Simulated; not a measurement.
GaH$_{4}$O$_{2}$Cl: several calculations on one system

**1. Relaxation**

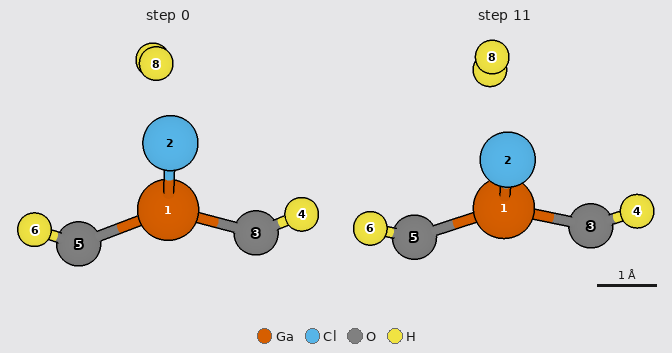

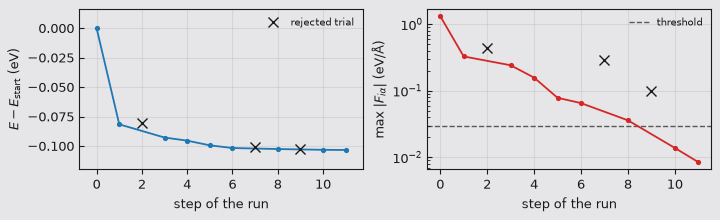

First and last geometry of a relaxation of GaH4O2Cl, with the history of the run. Style: ball-and-stick. Shown face on.

The run was meant to prepare an end point of a later path (reaction) calculation, from a guessed geometry; whether the relaxed structure still is that end point isn't judged here.

Level of theory: RKS PBE0/def2-SVP. Set-up: no spin polarisation; force threshold 0.03 eV/Å; at most 50 steps.

Question: What do the curves and the structures tell?

Answer: It converged. The atom that moves furthest after the best rigid fit is the Cl atom (0.33 Å). Largest moves by element: Cl 0.33 Å, H 0.23 Å, O 0.12 Å, Ga 0.08 Å. Near-neighbour distances that change, for instance: Cl–Ga 2.213 → 2.150 Å, H–H 0.720 → 0.763 Å. The energy falls by 0.103 eV in 8 accepted moves (11 points after the start). The largest force component goes from 1.3 to 0.0085 eV/Å. The line search rejected the trial steps at points 2, 7, 9 of the run, counted from 0. Cost: 32 s on 2 threads of Arm Neoverse V1, with other jobs on the host, peak memory 0.22 GiB.

Limits of the set-up: the start holds two separate molecules, 2.5 Å apart at their closest, whose relative position is a soft coordinate and is computed without a dispersion correction.

**2. Relaxation**

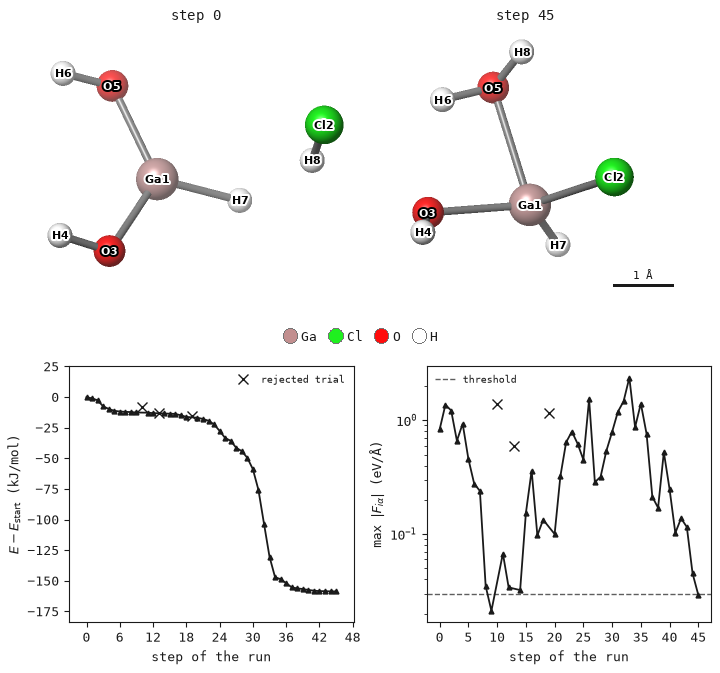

First and last geometry of a relaxation of GaH₄O₂Cl, with the history of the run. A ball-and-stick model, seen at a tilt.

The run was meant to prepare an end point of a later path (reaction) calculation, from a guessed geometry; whether the relaxed structure still is that end point isn't judged here.

Method: RKS PBE0/def2-SVP.

Input
```yaml
crystal:
  periodic: [false, false, false]
  atoms:
    - { symbol: Ga, position_ang: [-0.00469, 0.506026, -0.3559] }
    - { symbol: Cl, position_ang: [0.071021, 0.349454, 3.07745] }
    - { symbol: O, position_ang: [1.517176, -0.263707, -0.860749] }
    - { symbol: H, position_ang: [1.447318, -1.119243, -1.295049] }
    - { symbol: O, position_ang: [-1.597877, -0.174726, -0.758138] }
    - { symbol: H, position_ang: [-1.606216, -1.035618, -1.187351] }
    - { symbol: H, position_ang: [0.058252, 1.873168, 0.40432] }
    - { symbol: H, position_ang: [0.060317, 1.347246, 2.192417] }
basis:
  gaussian: { orbitals: def2-SVP }
hamiltonian:
  xc: pbe0
relax:
  f_tol: 0.03
  max_steps: 50
output:
  orbitals: {}
```

Run as
```bash
dft run input.yaml --threads 2 --pin off --max-ram 3072MiB --backend cpu --events-out ev --progress --plain --runs-dir out
```

### Read the history and describe the run.

It converged. H8 moves most after the best rigid fit: 2.72 Å. By element the largest moves are H 2.72 Å, Cl 1.09 Å, O 0.89 Å, Ga 0.87 Å. Among the contacts that change: O5–H8 3.711 → 0.968 Å, Cl2–H8 1.334 → 2.968 Å, Ga1–Cl2 3.438 → 2.185 Å, Ga1–O5 1.779 → 2.100 Å. New bonds form, among them: Ga1–Cl2 (3.44 → 2.19 Å), O5–H8 (3.71 → 0.97 Å). Bonds break, among them: Cl2–H8 (1.33 → 2.97 Å). Among the angles between lasting bonds that change: O3–Ga1–O5 122.5° → 82.0°, Ga1–O5–H6 116.8° → 88.3°, O5–Ga1–H7 118.7° → 109.0°. The energy falls by 158.6 kJ/mol in 42 accepted moves (45 points after the start). Largest force component: 0.83 eV/Å at the start, 0.029 eV/Å at the end. The line search rejected the trial steps at points 10, 13, 19 of the run, counted from 0. The forces were under the threshold at step 9 (counted from 0), but the run went on from there.

```tsv
step	E − E(0), kJ/mol	largest force component, eV/Å	note
0	0.00	0.8329	
1	-1.04	1.3675	
2	-2.57	1.2178	
3	-7.55	0.6606	
4	-9.62	0.9328	
5	-11.18	0.4563	
6	-11.74	0.2779	
7	-12.02	0.2392	
8	-12.21	0.0350	
9	-12.55	0.0212	
10	-8.05	1.3869	rejected
12	-13.07	0.0340	
14	-13.34	0.0322	
16	-13.68	0.3610	
17	-14.85	0.0973	
19	-15.45	1.1500	rejected
21	-17.83	0.3220	
23	-22.25	0.7958	
25	-33.38	0.4508	
27	-41.43	0.2853	
28	-44.10	0.3192	
30	-58.82	0.7893	
32	-103.24	1.4685	
34	-147.04	0.8696	
36	-151.85	0.7574	
38	-156.13	0.1703	
39	-156.70	0.5242	
41	-158.01	0.1024	
43	-158.44	0.1155	
45	-158.59	0.0292
```

**3. Path**

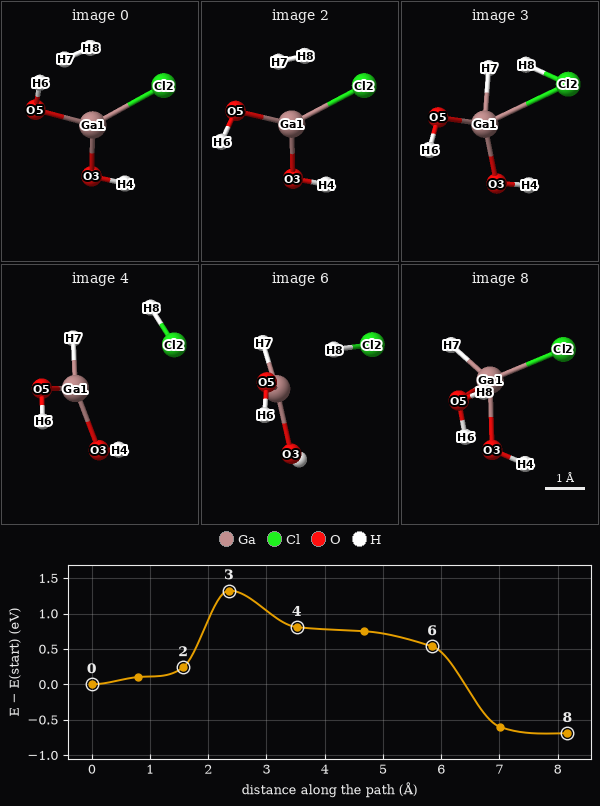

A search for the minimum-energy path of GaH₄O₂Cl, made up at the start of GaH2O2Cl and H$_{2}$ by the nudged elastic band. Images are numbered from 0 (start) to 8 (end). A ball-and-stick model, seen from a free direction.

These are results of an electronic-structure code, RKS PBE0/def2-SVP, not measurements. Settings: 7 movable images; climbing image; force threshold 0.05 eV/Å; iteration limit 60; starting path through a guess of the saddle point.

Read off the barrier and say what moves.

Breaking: H7–H8 (0.76 → 1.11 at the top → 3.61 Å). Forming: Ga1–H7 (2.68 → 1.70 at the top → 1.55 Å), O5–H8 (3.37 → 3.10 at the top → 0.97 Å). Forward barrier 1.33 eV, backward barrier 2.02 eV, with image 3 at the top; the reaction energy is −0.69 eV. The band converged in 22 iterations, with a climbing image at the top. At the top, the vibrational analysis gives one imaginary mode (869i cm⁻¹), as a transition state must have.

Limits of the set-up: the start holds two separate molecules, 2.6 Å apart at their closest, whose relative position is a soft coordinate and is computed without a dispersion correction.

Cost: 6.5 min on 2 threads of Arm Neoverse V1, on a shared host, peak memory 0.24 GiB.
